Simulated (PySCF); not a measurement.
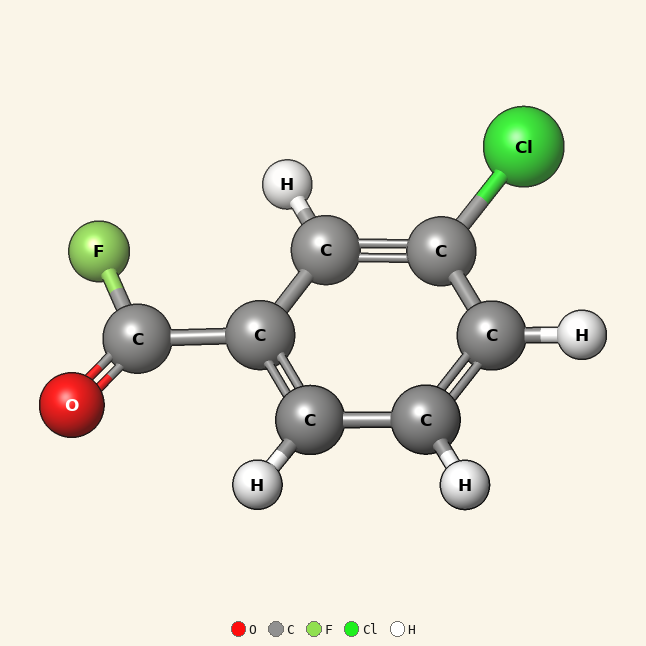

Rendered structure (ball-and-stick style). Double and triple bonds are drawn as two and three sticks.

The geometry was computed by an optimisation with GFN2-xTB. No frequency run is at hand to confirm it as a minimum.

Which formula does it have?

Answer. C7H4ClFO, 14 atoms: 7 carbon, 4 hydrogen, 1 chlorine, 1 fluorine and 1 oxygen.

Name some functional groups or characteristic bonds that it holds.

Answer. Among them: C–F bond, C–Cl bond.

Does it have rings?

Answer. Independent rings (smallest set): 1 of 6 members, 1 of them aromatic.

Give the symmetry (Schoenflies symbol).

Answer. Cs.

The parts below concern this one geometry. Atoms keep their numbers from picture to picture.

**Geometry**

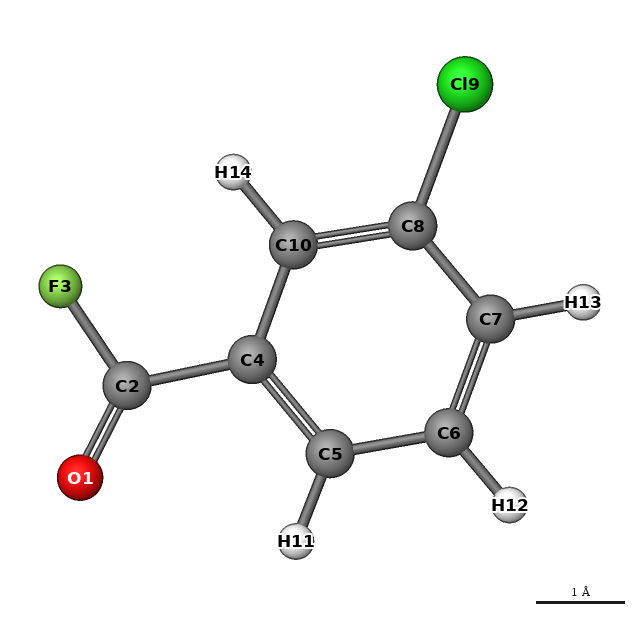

The atoms are numbered. No frequency run is at hand to confirm it as a minimum.

Give these bond angles: O1–C2–C4, F3–C2–C4, C4–C5–C6, C4–C10–H14, C5–C4–C10, C5–C6–H12, C6–C5–H11, C6–C7–C8, C7–C8–Cl9, C8–C7–H13, C8–C10–H14, Cl9–C8–C10.

```
     angle  degrees
  O1–C2–C4    128.9
  F3–C2–C4    112.2
  C4–C5–C6    119.7
C4–C10–H14    120.5
 C5–C4–C10    120.4
 C5–C6–H12    120.1
 C6–C5–H11    121.4
  C6–C7–C8    119.7
 C7–C8–Cl9    119.6
 C8–C7–H13    119.7
C8–C10–H14    120.5
Cl9–C8–C10    119.5
```

**Dipole moment**

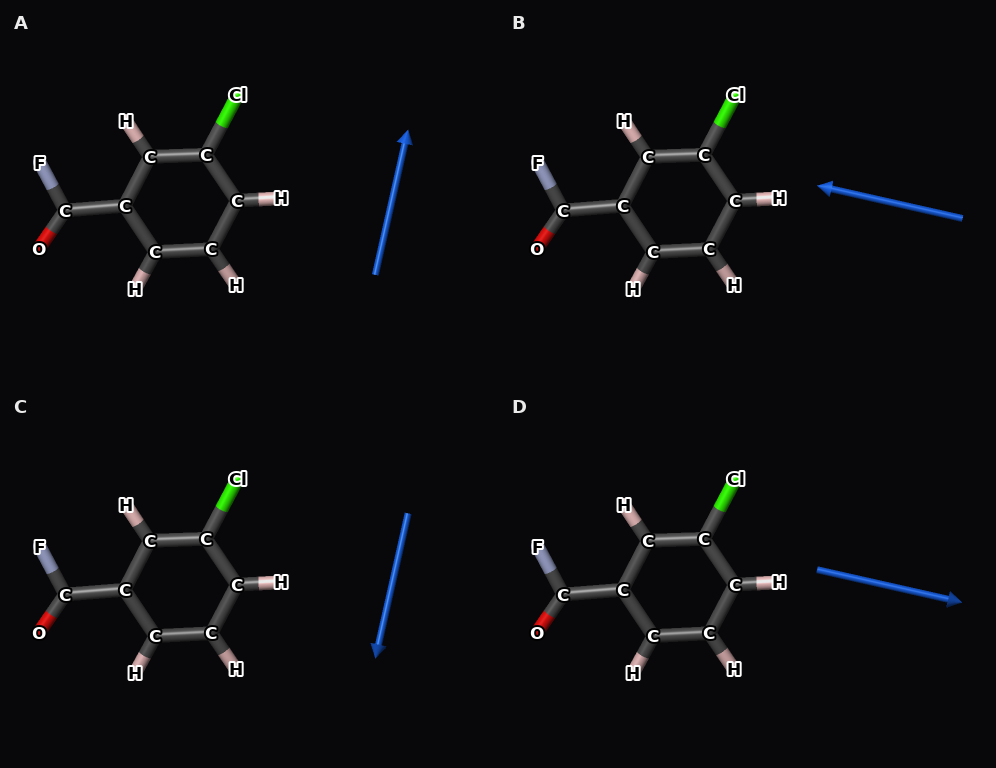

The same molecule four times, each with an arrow. No frequency run is at hand to confirm it as a minimum. Properties computed with ωB97X-D/def2-SVPD, gas phase (PySCF 2.14.0).

Which arrow points along the dipole moment, from the negative to the positive end?

Answer. D. The dipole moment is 3.26 D.

**Excitation**

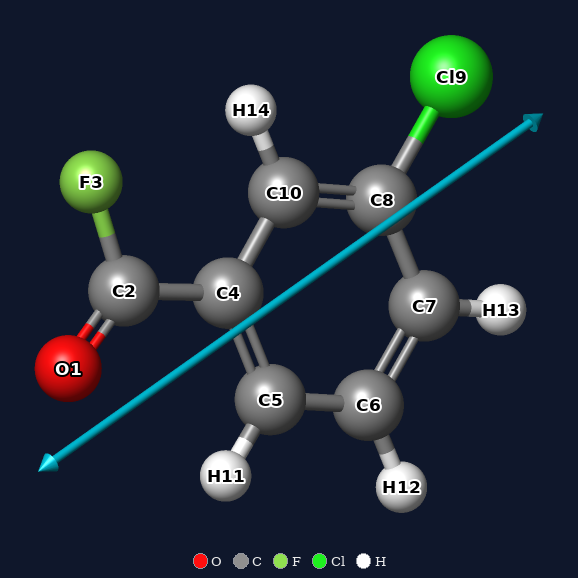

The double arrow shows the direction of the transition dipole to excited singlet state 4 (its length means nothing). No frequency run is at hand to confirm it as a minimum. Properties computed with TDDFT ωB97X-D/def2-SVPD, vertical, gas phase, core orbitals frozen in the response (PySCF 2.14.0).

How is the transition polarised?

Answer. In the molecular plane, close to the long direction O1···Cl9.

Give its energy, strength and character.

Answer. 6.43 eV (193 nm), oscillator strength 0.71, mainly HOMO → LUMO+1 (weight 0.70); transition dipole 5.41 D.

**Polarisability**

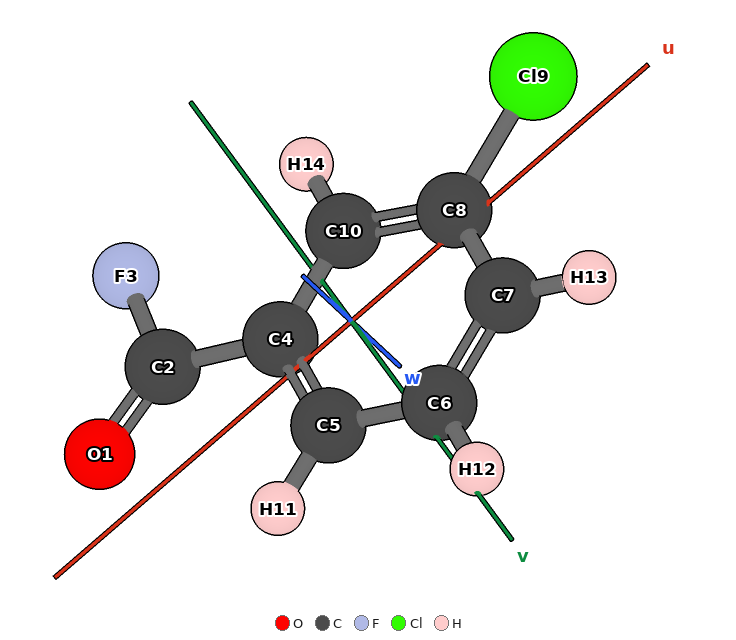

The lines u, v and w are the principal axes of the static dipole polarisability. No frequency run is at hand to confirm it as a minimum. Level of theory: ωB97X-D/def2-SVPD (PySCF 2.14.0).

Along which axis is the molecule most polarisable, and along which least?

Answer. Most along u (in the molecular plane, close to the long direction O1···Cl9), least along w (normal to the molecular plane).

Give the three principal values.

Answer. u 132.1, v 103.2, w 56.3 bohr³; mean 97.2, anisotropy 66.2 bohr³.

The TDDFT wB97X-D/def2-SVPD run behind this (14 atoms in its input) took 59 s of wall time on one thread of Arm Neoverse V1, with a peak memory of 1 GiB. The host was shared with other jobs.
